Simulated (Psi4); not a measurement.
**Run report: AlBrCl, polarizability calculation**

The run: polarizability calculation of AlBrCl, multiplicity 2, SMILES [Cl][Al][Br]. Method and program: SPW92/def2-SVP, UKS (Psi4 1.11).

The geometry comes from this level: PBE0-D4/def2-TZVP.

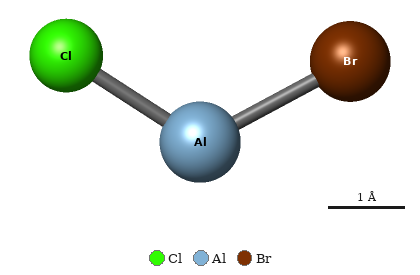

*The input geometry (ball-and-stick view, seen on its broad side). Sticks mark near contacts.*

Bond lengths as drawn: Al–Br 2.27 Å and Al–Cl 2.10 Å.

**Input (run.py)**
```python
import psi4

psi4.set_memory('1600 MB')
psi4.set_num_threads(1)
psi4.core.set_output_file('run.log', False)

geom = psi4.geometry("""
0 2
Cl     0.83129052     3.32799668     0.80105490
Al    -1.22473150     0.24812104    -0.63816051
Br     0.37246502    -3.69857197    -0.18783878
units bohr
symmetry c1
""")

psi4.set_options(dict(basis='def2-SVP', reference='uks'))

energy_value = psi4.properties('spw92', properties=['dipole_polarizabilities'])
print('E =', round(energy_value, 9))
for k, v in sorted(psi4.core.scalar_variables().items()):
    print(f'{k:45s} {v:18.10f}')
```

Run as:
```bash
python run.py
```

**The program's output**
```
=> Loading Basis Set <=

    Name: DEF2-SVP
    Role: ORBITAL
    Keyword: BASIS

         ---------------------------------------------------------
                                   SCF
                              UKS Reference
                        1 Threads,   1525 MiB Core
         ---------------------------------------------------------

  ==> Geometry <==

    Molecular point group: c1
    Full point group: Cs

    Geometry (in Bohr), charge = 0, multiplicity = 2:

       Center              X                  Y                   Z               Mass
    ------------   -----------------  -----------------  -----------------  -----------------
         CL           0.967621816988     4.545739133987    -0.000000000000    34.968852682000
         AL          -1.525817539436     1.452688588521    -0.000000000000    26.981538530000
         BR           0.092909711265    -2.510887345788     0.000000000000    78.918337600000

  Running in c1 symmetry.

  Rotational constants: A =      0.65851  B =      0.04696  C =      0.04384 [cm^-1]
  Rotational constants: A =  19741.51689  B =   1407.87342  C =   1314.15405 [MHz]
  Nuclear repulsion =  245.578057802383796

  Charge       = 0
  Multiplicity = 2
  Electrons    = 65
  Nalpha       = 33
  Nbeta        = 32

  ==> Algorithm <==

  SCF Algorithm Type is DF.
  DIIS enabled.
  MOM disabled.
  Fractional occupation disabled.
  Guess Type is SAD.
  Energy threshold   = 1.00e-06
  Density threshold  = 1.00e-06
  Integral threshold = 1.00e-12

  ==> Primary Basis <==

  Basis Set: DEF2-SVP
    Blend: DEF2-SVP
    Number of shells: 28
    Number of basis functions: 68
    Number of Cartesian functions: 73
    Spherical Harmonics?: true
    Max angular momentum: 2

  ==> DFT Potential <==

   => LibXC <=

    Version 7.1.2

   => Composite Functional: SPW92 <=

    Slater exchange

    Deriv               =              1
    GGA                 =          FALSE
    Meta                =          FALSE

    Exchange Hybrid     =          FALSE
    MP2 Hybrid          =          FALSE

   => Exchange Functionals <=

    1.0000         XC_LDA_X

   => Correlation Functionals <=

    1.0000      XC_LDA_C_PW

   => LibXC Density Thresholds  <==

    XC_LDA_C_PW:  1.00E-15
    XC_LDA_X:  1.00E-15

   => Molecular Quadrature <=

    Radial Scheme          =       TREUTLER
    Pruning Scheme         =           NONE
    Nuclear Scheme         =       TREUTLER

    Blocking Scheme        =         OCTREE
    BS radius alpha        =              1
    Pruning alpha          =              1
    Radial Points          =             75
    Spherical Points       =            302
    Total Points           =          63992
    Total Blocks           =            568
    Max Points             =            256
    Max Functions          =             62
    Weights Tolerance      =       1.00E-15

   => Loading Basis Set <=

    Name: (DEF2-SVP AUX)
    Role: JKFIT
    Keyword: DF_BASIS_SCF

  ==> Integral Setup <==

  DFHelper Memory: AOs need 0.020 GiB; user supplied 1.096 GiB.
  SCF_SUBTYPE=INCORE selected. In-core MEM_DF algorithm will be used.
  Using in-core AOs.

  ==> MemDFJK: Density-Fitted J/K Matrices <==

    J tasked:                   Yes
    K tasked:                    No
    wK tasked:                   No
    Memory [MiB]:              1122
    Algorithm:                 Core
    Schwarz Cutoff:           1E-12
    Mask sparsity (%):       7.1367
    Fitting Condition:        1E-10

   => Auxiliary Basis Set <=

  Basis Set: (DEF2-SVP AUX)
    Blend: DEF2-UNIVERSAL-JKFIT
    Number of shells: 136
    Number of basis functions: 522
    Number of Cartesian functions: 681
    Spherical Harmonics?: true
    Max angular momentum: 5

  Cached 100.0% of DFT collocation blocks in 0.021 [GiB].

  Minimum eigenvalue in the overlap matrix is 2.7227637798E-02.
  Reciprocal condition number of the overlap matrix is 8.3786787506E-03.
    Using symmetric orthogonalization.

  ==> Pre-Iterations <==

  SCF Guess: Superposition of Atomic Densities via on-the-fly atomic UHF (no occupation information).

   -------------------------
    Irrep   Nso     Nmo
   -------------------------
     A         68      68
   -------------------------
    Total      68      68
   -------------------------

  ==> Iterations <==

                           Total Energy        Delta E     RMS |[F,P]|

   @DF-UKS iter SAD: -3268.72010250160247   -3.26872e+03   0.00000e+00
   @DF-UKS iter   1: -3269.84584341889649   -1.12574e+00   2.17384e-02 ADIIS/DIIS
   @DF-UKS iter   2: -3269.11044055761886    7.35403e-01   2.87805e-02 ADIIS/DIIS
   @DF-UKS iter   3: -3270.16186355341506   -1.05142e+00   4.64618e-03 ADIIS/DIIS
   @DF-UKS iter   4: -3270.23699062067226   -7.51271e-02   1.58713e-03 ADIIS/DIIS
   @DF-UKS iter   5: -3270.24339794166553   -6.40732e-03   4.54368e-04 ADIIS/DIIS
   @DF-UKS iter   6: -3270.24407999830100   -6.82057e-04   6.78469e-05 DIIS
   @DF-UKS iter   7: -3270.24409191752375   -1.19192e-05   4.51847e-05 DIIS
   @DF-UKS iter   8: -3270.24409788082403   -5.96330e-06   1.01502e-05 DIIS
   @DF-UKS iter   9: -3270.24409820131086   -3.20487e-07   2.01177e-06 DIIS
   @DF-UKS iter  10: -3270.24409821342942   -1.21186e-08   2.49514e-07 DIIS
  Energy and wave function converged.

  ==> Post-Iterations <==

   Electrons on quadrature grid:
      Nalpha   =   33.0000132669 ; deviation = 1.327e-05
      Nbeta    =   32.0000134575 ; deviation = 1.346e-05
      Ntotal   =   65.0000267244 ; deviation = 2.672e-05

   @Spin Contamination Metric:   1.289013479E-03
   @S^2 Expected:                7.500000000E-01
   @S^2 Observed:                7.512890135E-01
   @S   Expected:                5.000000000E-01
   @S   Observed:                5.000000000E-01

    Orbital Energies [Eh]
    ---------------------

    Alpha Occupied:

       1A   -480.126830     2A   -100.273864     3A    -61.697362
       4A    -55.688184     5A    -55.686373     6A    -55.686073
       7A    -55.167907     8A     -9.137855     9A     -8.377113
      10A     -7.000672    11A     -6.995564    12A     -6.994867
      13A     -6.274686    14A     -6.268680    15A     -6.267714
      16A     -3.966335    17A     -2.601823    18A     -2.599060
      19A     -2.598056    20A     -2.499329    21A     -2.497899
      22A     -2.497154    23A     -2.492533    24A     -2.492498
      25A     -0.746233    26A     -0.713520    27A     -0.400706
      28A     -0.342685    29A     -0.308308    30A     -0.307389
      31A     -0.282485    32A     -0.276582    33A     -0.201356

    Alpha Virtual:

      34A     -0.098055    35A     -0.014604    36A      0.000248
      37A      0.051765    38A      0.201102    39A      0.222901
      40A      0.233521    41A      0.276598    42A      0.296500
      43A      0.316975    44A      0.326417    45A      0.385320
      46A      0.427164    47A      0.482360    48A      0.486290
      49A      0.530445    50A      0.534462    51A      0.564089
      52A      0.616986    53A      0.648740    54A      0.654128
      55A      0.718065    56A      0.720215    57A      0.759525
      58A      0.779567    59A      0.844772    60A      0.894248
      61A      0.929077    62A      0.997784    63A      1.235864
      64A      3.264785    65A      3.265199    66A      3.308729
      67A      3.316888    68A      3.500217

    Beta Occupied:

       1A   -480.126439     2A   -100.273049     3A    -61.697120
       4A    -55.687598     5A    -55.686190     6A    -55.685823
       7A    -55.165148     8A     -9.136942     9A     -8.376589
      10A     -6.998897    11A     -6.994942    12A     -6.993983
      13A     -6.273687    14A     -6.268359    15A     -6.267273
      16A     -3.962695    17A     -2.597980    18A     -2.594760
      19A     -2.593666    20A     -2.498242    21A     -2.497037
      22A     -2.496184    23A     -2.492155    24A     -2.492134
      25A     -0.742287    26A     -0.709675    27A     -0.391836
      28A     -0.336326    29A     -0.305434    30A     -0.302545
      31A     -0.280365    32A     -0.273830

    Beta Virtual:

      33A     -0.161538    34A     -0.076078    35A     -0.003504
      36A      0.020840    37A      0.061371    38A      0.213293
      39A      0.237213    40A      0.245313    41A      0.292465
      42A      0.328852    43A      0.339705    44A      0.353568
      45A      0.400817    46A      0.438767    47A      0.485907
      48A      0.490787    49A      0.535100    50A      0.539452
      51A      0.573792    52A      0.625067    53A      0.654812
      54A      0.659582    55A      0.720984    56A      0.723063
      57A      0.766261    58A      0.785173    59A      0.855643
      60A      0.898430    61A      0.937298    62A      1.003462
      63A      1.241708    64A      3.266147    65A      3.266563
      66A      3.311790    67A      3.320442    68A      3.504235

    Final Occupation by Irrep:
              A
    DOCC [    32 ]
    SOCC [     1 ]
    NA   [    33 ]
    NB   [    32 ]

  @DF-UKS Final Energy: -3270.24409821342942

   => Energetics <=

    Nuclear Repulsion Energy =            245.5780578023837961
    One-Electron Energy =               -5043.6369857638037502
    Two-Electron Energy =                1659.9185171066005751
    DFT Exchange-Correlation Energy =    -132.1036873586102445
    Empirical Dispersion Energy =           0.0000000000000000
    VV10 Nonlocal Energy =                  0.0000000000000000
    Total Energy =                      -3270.2440982134294245

  UHF NO Occupations:
  HONO-2 :   31  A 1.9998034
  HONO-1 :   32  A 1.9996622
  HONO-0 :   33  A 1.0000000
  LUNO+0 :   34  A 0.0003378
  LUNO+1 :   35  A 0.0001966
  LUNO+2 :   36  A 0.0000824
  LUNO+3 :   37  A 0.0000097

Computation Completed

Properties will be evaluated at   0.000000,   0.000000,   0.000000 [a0]

Properties computed using the SPW92 density matrix

 Multipole Moments:

 ------------------------------------------------------------------------------------
     Multipole            Electronic (a.u.)      Nuclear  (a.u.)        Total (a.u.)
 ------------------------------------------------------------------------------------

 L = 1.  Multiply by 2.5417464519 to convert [e a0] to [Debye]
 Dipole X            :         -0.3258294           -0.1342172           -0.4600466
 Dipole Y            :         -8.1988157            8.2814598            0.0826441
 Dipole Z            :         -0.0000000           -0.0000000           -0.0000000
 Magnitude           :                                                    0.4674109

 ------------------------------------------------------------------------------------

         ---------------------------------------------------------
                       CPSCF Linear Response Solver
         ---------------------------------------------------------

   ==> Requested Responses <==

    Dipole polarizabilities

   ==> Coupled-Perturbed UKS Solver <==

    Maxiter             =         100
    Convergence         =   1.000E-06
    Number of equations =           6
   -----------------------------------------------------
     Iter   Residual RMS      Max RMS  Remain  Time [s]
   -----------------------------------------------------
    Guess      3.197e+00    3.338e+00       3         0
        1      1.011e+00    1.363e+00       3         0
        2      2.896e-01    3.975e-01       3         1
        3      5.358e-02    7.491e-02       3         1
        4      1.800e-02    2.705e-02       3         1
        5      4.321e-03    6.636e-03       3         2
        6      1.500e-03    2.713e-03       3         2
        7      2.938e-04    4.702e-04       3         3
        8      7.948e-05    1.317e-04       2         3
        9      1.496e-05    2.581e-05       2         3
       10      3.816e-06    7.643e-06       2         4
       11      1.083e-06    1.773e-06       1         4
       12      5.706e-07    2.353e-07       0         4
   -----------------------------------------------------

    Solver has converged.

   ==> Response Properties <==

    => Dipole polarizabilities <=

              X          Y          Z
    ----- ---------- ---------- ----------
      X     47.40362   -0.74471   -0.00000
      Y     -0.74472   72.47231    0.00000
      Z      0.00000    0.00000   41.23593

	total time  =          7 seconds =       0.12 minutes
```

**Standard output**
```
E = -3270.244098213
CURRENT ENERGY                                  -3270.2440982134
CURRENT REFERENCE ENERGY                        -3270.2440982134
DD SOLVATION ENERGY                                 0.0000000000
DFT FUNCTIONAL TOTAL ENERGY                     -3270.2440982134
DFT TOTAL ENERGY                                -3270.2440982134
DFT VV10 ENERGY                                     0.0000000000
DFT XC ENERGY                                    -132.1036873586
DIPOLE POLARIZABILITY XX                           47.4036174771
DIPOLE POLARIZABILITY XY                           -0.7447105739
DIPOLE POLARIZABILITY XZ                           -0.0000000001
DIPOLE POLARIZABILITY YX                           -0.7447163667
DIPOLE POLARIZABILITY YY                           72.4723107409
DIPOLE POLARIZABILITY YZ                            0.0000000000
DIPOLE POLARIZABILITY ZX                            0.0000000000
DIPOLE POLARIZABILITY ZY                            0.0000000000
DIPOLE POLARIZABILITY ZZ                           41.2359275880
GRID ELECTRONS ALPHA                               33.0000132669
GRID ELECTRONS BETA                                32.0000134575
GRID ELECTRONS TOTAL                               65.0000267244
NUCLEAR REPULSION ENERGY                          245.5780578024
ONE-ELECTRON ENERGY                             -5043.6369857638
PCM POLARIZATION ENERGY                             0.0000000000
PE ENERGY                                           0.0000000000
SCF ITERATION ENERGY                            -3270.2440982134
SCF ITERATIONS                                     10.0000000000
SCF TOTAL ENERGY                                -3270.2440982134
TWO-ELECTRON ENERGY                              1659.9185171066
XC GRID RADIAL POINTS                              75.0000000000
XC GRID SPHERICAL POINTS                          302.0000000000
XC GRID TOTAL POINTS                            63992.0000000000
```

**Summary**

| quantity | value |
| --- | --- |
| outcome | converged |
| total energy | −3270.244098 hartree |
| basis functions | 68 |
| ⟨S²⟩ | 0.751 |
| dipole moment | 1.19 D |
| hardware | 1 thread of AMD EPYC (Zen 3), 24 GiB of memory available, shared host |
| wall time | 7.8 s |
| peak memory | 0.25 GiB |
